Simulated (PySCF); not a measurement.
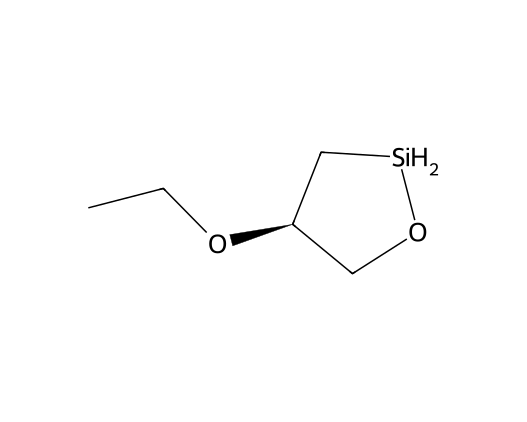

Structural formula above. The geometry was computed by an optimisation with PBE0-D3(BJ)/def2-SVP. No frequency run is at hand to confirm it as a minimum.

What does the molecule look like in three dimensions?

Formula C5H12O2Si. As SMILES it reads `CCO[C@@H]1CO[SiH2]C1`. Independent rings (smallest set): 1 of 5 members. Among its groups: ether, Si–H bond, Si–O bond. This geometry has C1 symmetry. Coordination, clear cases only: 5 C tetrahedral; 2 O bent.

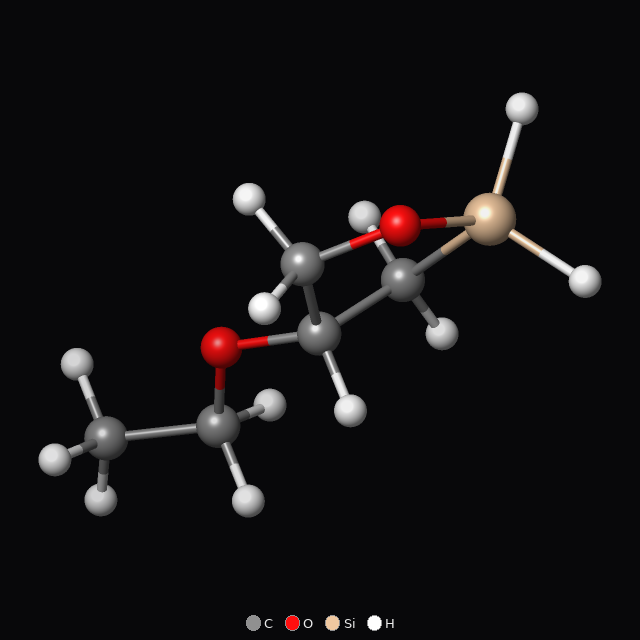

Cost: the PBE0-D3(BJ)/def2-SVP geometry optimisation behind this (20 atoms in its input) took 2 min of wall time on one thread of Arm Neoverse V1, with a peak memory of 0.85 GiB. The host was shared with other jobs, which can slow a run.
